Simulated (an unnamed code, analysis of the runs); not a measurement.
# From contact to tunnelling in a linear Tl chain, part 4 of 4

How fast does the current decay across a gap in a linear Tl chain?

unnamed code; DFT LDA, plane waves, PAW; relaxation of a chain's period (the session's first sound run).

So far, conductance of the junction (G₀): step 4 (the open system, stretch of the bond -0.2 Å) 2.97; step 9 (stretch of the bond 1.8 Å) 0.914; step 11 (stretch of the bond 2.5 Å) 0.302; step 12 (stretch of the bond 3.3 Å) 0.0723; step 13 (stretch of the bond 4.2 Å) 0.0135.

## (15) The trend (continued)

Table of conductance of the junction by stretch of one bond:

```tsv
stretch of one bond (Å)	conductance of the junction (G₀)
1.800	0.914
2.500	0.302
3.300	0.0723
4.200	0.0135
```

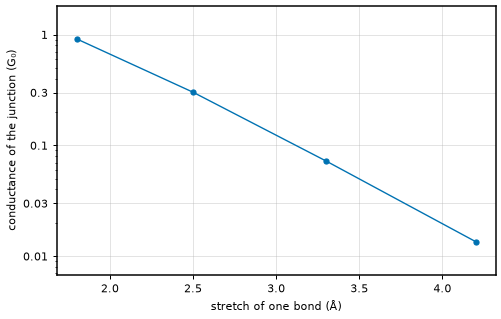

Conductance of the junction against stretch of one bond.

Least-squares line through the logarithm of the conductance of the junction (ln values against stretch of one bond). The fit:

```tsv
slope	intercept	r.m.s. residual	points
-1.762	3.144	0.05462	4
```

By hand, from the two widest gaps: β = ln(0.0723 / 0.0135) / 0.9 Å = 1.86 per Å. With G ∝ exp(−2κd), κ = 0.931 Å⁻¹, and a flat barrier of ħ²κ²/2m = 3.81 eV·Å² × κ² = 3.30 eV would give it.

## (16) A repeat with changed settings

This step: DFT LDA, plane waves, PAW; transmission of a junction in a chain; changed: output.transmission.temperature = 0.5, scf.max_iter = 50 (unnamed code).

The input of the transmission run (1.2 Å) is made doubtful on purpose.

input.yaml reads:

```yaml
crystal:
  lattice:
    - [7.5, 0.0, 0.0]
    - [0.0, 7.5, 0.0]
    - [0.0, 0.0, 36.1322690513]
  atoms:
    - { symbol: Tl, position: [0.5, 0.5, 0.0] }
    - { symbol: Tl, position: [0.5, 0.5, 0.080565724] }
    - { symbol: Tl, position: [0.5, 0.5, 0.161131448] }
    - { symbol: Tl, position: [0.5, 0.5, 0.241697172] }
    - { symbol: Tl, position: [0.5, 0.5, 0.322262897] }
    - { symbol: Tl, position: [0.5, 0.5, 0.402828621] }
    - { symbol: Tl, position: [0.5, 0.5, 0.516605655] }
    - { symbol: Tl, position: [0.5, 0.5, 0.597171379] }
    - { symbol: Tl, position: [0.5, 0.5, 0.677737103] }
    - { symbol: Tl, position: [0.5, 0.5, 0.758302828] }
    - { symbol: Tl, position: [0.5, 0.5, 0.838868552] }
    - { symbol: Tl, position: [0.5, 0.5, 0.919434276] }
kpoints:
  mp_grid: { grid: [1, 1, 4] }
scf:
  occupations: { method: fermi_dirac, width: 0.05 }
  max_iter: 50
hamiltonian:
  xc: lda
output:
  transmission:
    e_range: [-2, 2]
    de: 0.035
    kmesh: [1, 1]
    reduced_basis: true
    leads: [[11, 0]]
    temperature: 0.5
  dos: { projected: true, e_range: [-4, 3] }
  write_potential: true
  write_density: true
  volumetric_format: npy
```

On the command line:

```console
> dft run input.yaml --threads 4 --pin off --max-ram 8192MiB --backend cpu --events-out ev --progress --plain --runs-dir out
```

Output:

```text
Error: invalid value for `output.transmission.temperature`: must be finite and ≥ 1.2; got 0.5 K
```

It took 0.13 s on 4 threads of Arm Neoverse V1, shared host; peak memory 0.087 GiB.

The input was rejected at the start.

The program's message: “Error: invalid value for `output.transmission.temperature`: must be finite and ≥ 1.2; got 0.5 K”

The change that led to it: output.transmission.temperature = 0.5.

## (17) A repeat with changed settings

This step: DFT r2SCAN, plane waves, PAW; transmission of a junction in a chain; changed: hamiltonian.xc = "r2scan", basis.ecutrho_ratio = 9 (unnamed code).

The atoms of the transmission run (1.2 Å) are kept and the input is varied, to see whether the result depends on it.

input.yaml, as its differences from that of step 16:

```diff
@@ -22,5 +22,4 @@
   occupations: { method: fermi_dirac, width: 0.05 }
-  max_iter: 50
 hamiltonian:
-  xc: lda
+  xc: r2scan
 output:
@@ -32,3 +31,2 @@
     leads: [[11, 0]]
-    temperature: 0.5
   dos: { projected: true, e_range: [-4, 3] }
@@ -37 +35,3 @@
   volumetric_format: npy
+basis:
+  ecutrho_ratio: 9
```

Output:

```text
Engine: dft, aarch64-unknown-linux-gnu
Pseudopotentials: kind: paw
Pseudopotential: Tl, paw, valence charge 13, recommended cutoff 500 eV (meta_gga), Tl.paw
Functional definition: r2SCAN
  parameter k0 = 0.174
  parameter k1 = 0.065
  parameter a1 = 4.9479
  exchange = r2scan_x(k0 = k0, k1 = k1, a1 = a1)
  correlation = r2scan_c
Error: memory limit exceeded: the `transmission` phase of `transmission` needs 10.34 GiB against the run's memory maximum of 8.00 GiB; largest carriers: source scf tables 8.38 GiB, transmission 1.34 GiB, unmodelled-tail allowance 0.36 GiB, source scf state 0.27 GiB; this run sums exchange and correlation above basis.xc_grid: 1 (its plan line states the level, which a resume's fixed deck keeps): xc box scratch, where  [...]
with nothing else changed it takes a maximum of at least 10.35 GiB, with nothing to spare, and 11.38 GiB leaves up to a tenth: --max-ram 11.38GiB where that set the maximum, else more of the term that did, and with no share typed, where 11.38 GiB is over 0.88 of the host's memory or its container's limit, a share of 0.88 or more that holds the maximum too (--max-ram-frac F), where one does; The budget is ten eleventh [...]
`transmission` follows the SCF: where the deck gives it k-points, a mesh or a band count of its own, those are what to reduce (not on a resume, whose deck is fixed)
```

Wall time 4.8 s (4 threads); peak memory 0.64 GiB.

The input was rejected at the start.

The program's message: “Error: memory limit exceeded: the `transmission` phase of `transmission` needs 10.34 GiB against the run's memory maximum of 8.00 GiB; largest carriers: source scf tables 8.38 GiB, transmission 1.34 G …”

## (18) Results

| Item | Value |
| --- | --- |
| conductance, bond stretched by -0.2 Å | 2.97 G₀ |
| conductance, bond stretched by 0.3 Å | 2.94 G₀ |
| conductance, bond stretched by 0.7 Å | 2.63 G₀ |
| conductance, bond stretched by 1.2 Å | 1.87 G₀ |
| conductance, bond stretched by 1.8 Å | 0.914 G₀ |
| conductance, bond stretched by 2.5 Å | 0.302 G₀ |
| conductance, bond stretched by 3.3 Å | 0.0723 G₀ |
| conductance, bond stretched by 4.2 Å | 0.0135 G₀ |
| mean slope of −ln G over the 4 widest gaps | 1.76 per Å, one decade in 1.31 Å |

**Reading.** The conductance falls from 2.97 G₀ to 0.0135 G₀ as the bond goes from -0.2 to 4.2 Å of stretch. The fit over the 4 widest gaps begins near contact or bends, so its slope of 1.76 per Å is a mean and no vacuum decay constant. The other bonds were kept at the relaxed length, so the jump to contact of a real chain is absent. Transport is coherent and elastic here: the atoms are frozen, so scattering by vibrations plays no part. Spin-orbit coupling is left out, which matters for the bands of heavy atoms. The lead's cell of one atom keeps the chain straight and evenly spaced; a zigzag or dimerised form may lie lower.

[Logs are printed without paths, hosts, clocks, repeated set-up lines and the standing remarks that a program may print on its own settings, such as how far it seeks lower states.]

[Hosts, paths, dates, database ids (printed as entryN), source tags and the programs' standing remarks are cut or masked in the printed files.]
